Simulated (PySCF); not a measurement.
**C$_{2}$H$_{9}$NSi$_{2}$: NMR shielding calculation**

System: C$_{2}$H$_{9}$NSi$_{2}$.
Method: GIAO WP04/pcSseg-1 NMR shielding, non-relativistic, gas phase (PySCF 2.14.0).

The geometry comes from this level: PBE0-D3(BJ)/def2-SVP. Figures and captions count atoms from 1; the log counts them from 0 in places.

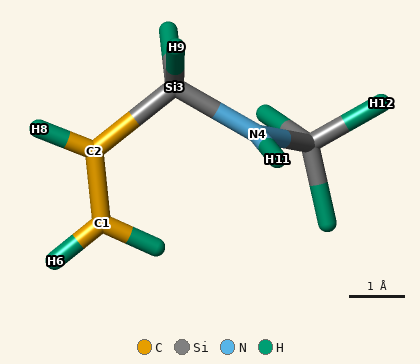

Figure 1. The structure (stick view, seen at a tilt; atoms are numbered from 1 in the order of the input).

### Input file
```
{"job": {"kind": "nmr", "xc": "WP04", "basis": "pcSseg-1", "pop": false}, "charge": 0, "multiplicity": 1}
C     -2.201720    -0.521103     0.181101
C     -1.746600     0.044390    -0.942609
Si    -0.025049     0.764183    -1.071446
N      0.824360     0.655177     0.446558
Si     2.013283    -0.510870     0.948652
H     -3.212427    -0.936256     0.264206
H     -1.568529    -0.593804     1.073669
H     -2.418191     0.096331    -1.810822
H     -0.132746     2.198559    -1.488042
H      0.771281     0.030833    -2.101860
H      0.594132     1.376743     1.125103
H      3.386202     0.072886     1.083382
H      2.049572    -1.586733    -0.084600
H      1.657971    -1.105366     2.276129
```

The first line tells a small driver script what to run in PySCF; the rest is the geometry in Å.

Launched with:
```bash
OMP_NUM_THREADS=1 python <driver script> task.json out
```

### The program's output
```
coarse grid: 12064 points
cycle   1  E = -725.1030986165  dE =  9.960e-02  |g| = 8.032e-01  |ddm| = 3.354e+00
cycle   2  E = -724.8863473392  dE =  2.168e-01  |g| = 1.220e+00  |ddm| = 1.588e+00
cycle   3  E = -725.2384224061  dE = -3.521e-01  |g| = 1.531e-01  |ddm| = 1.181e+00
cycle   4  E = -725.2434266565  dE = -5.004e-03  |g| = 5.531e-02  |ddm| = 1.628e-01
cycle   5  E = -725.2442187549  dE = -7.921e-04  |g| = 8.961e-03  |ddm| = 5.446e-02
cycle   6  E = -725.2442311144  dE = -1.236e-05  |g| = 5.859e-03  |ddm| = 1.179e-02
cycle   7  E = -725.2442397344  dE = -8.620e-06  |g| = 1.206e-03  |ddm| = 4.772e-03
final grid: 105608 points
cycle   8  E = -725.2796469056  dE = -1.888e-05  |g| = 7.234e-03  |ddm| = 2.007e-02
cycle   9  E = -725.2796294614  dE =  1.744e-05  |g| = 1.112e-02  |ddm| = 1.380e-02
cycle  10  E = -725.2796586611  dE = -2.920e-05  |g| = 1.846e-03  |ddm| = 8.792e-03
cycle  11  E = -725.2796595044  dE = -8.432e-07  |g| = 3.842e-04  |ddm| = 1.618e-03
cycle  12  E = -725.2796595359  dE = -3.156e-08  |g| = 1.384e-04  |ddm| = 3.381e-04
cycle  13  E = -725.2796595401  dE = -4.187e-09  |g| = 3.529e-05  |ddm| = 1.178e-04
cycle  14  E = -725.2796595404  dE = -3.015e-10  |g| = 4.884e-06  |ddm| = 3.843e-05
```

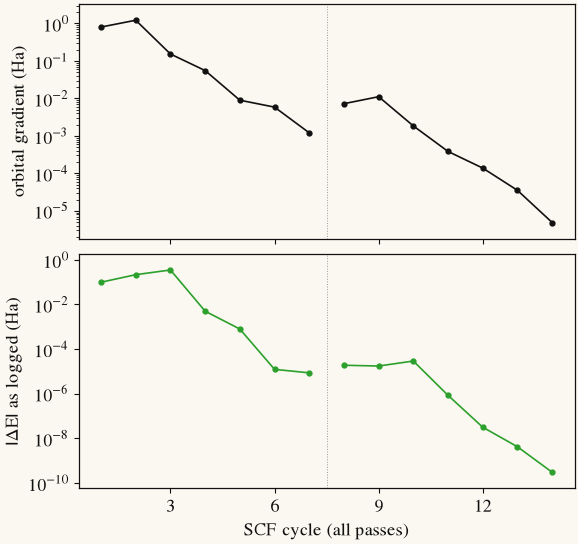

Figure 2. Convergence of the self-consistent field: orbital gradient and size of the energy change against the SCF cycle. The dotted line marks the change from a coarse to the final integration grid. The first 7 cycles use a coarse grid, the final grid takes over at cycle 8, and the field converges after 14 cycles in all.

```
converged SCF energy = -725.2796595404

GIAO shielding tensors (ppm)
atom      isotropic    diamagn.    paramagn.     s11        s22        s33       span
  0 C       30.803     256.561    -225.758    -99.088     35.139    156.359    255.447
  1 C       30.987     263.596    -232.609    -88.387     24.413    156.934    245.321
  2 Si     378.931     883.200    -504.269    334.145    374.463    428.185     94.040
  3 N      254.044     328.879     -74.835    236.861    239.313    285.959     49.099
  4 Si     391.248     880.816    -489.568    354.971    369.076    449.696     94.725
  5 H       25.537      28.632      -3.095     22.919     25.104     28.588      5.668
  6 H       25.613      34.881      -9.268     22.478     24.371     29.990      7.512
  7 H       25.760      29.804      -4.044     24.042     25.761     27.476      3.433
  8 H       27.373      29.796      -2.423     23.698     25.928     32.494      8.796
  9 H       27.467      31.058      -3.591     24.057     26.576     31.766      7.709
 10 H       32.198      33.734      -1.536     23.999     29.262     43.333     19.334
 11 H       27.486      28.325      -0.840     23.961     25.567     32.929      8.968
 12 H       27.727      30.803      -3.076     24.687     26.719     31.774      7.087
 13 H       27.474      29.811      -2.337     23.906     25.941     32.575      8.669
```

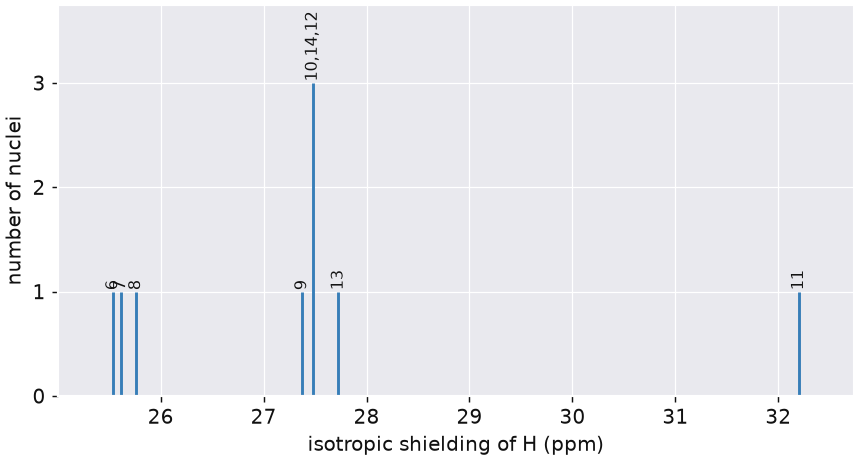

Figure 3. Isotropic shieldings of the hydrogen nuclei in this fixed geometry, labelled by atom number; shielding grows to the right, so chemical shift grows to the left. The least shielded is H6 (25.5 ppm), the most shielded H11 (32.2 ppm).

### Summary

- outcome: converged
- total energy: −725.279660 hartree
- HOMO: −8.49 eV
- LUMO: −2.33 eV
- dipole moment: 0.93 D
- isotropic shielding, C: 30.8 to 31.0 ppm
- isotropic shielding, Si: 378.9 to 391.2 ppm
- isotropic shielding, N: 254.0 ppm
- isotropic shielding, H: 25.5 to 32.2 ppm
- hardware: 1 CPU thread, shared host
- wall time: 9.1 s
- peak memory: 0.79 GiB

Hardware: one thread of Arm Neoverse V2. The machine was shared with other jobs.
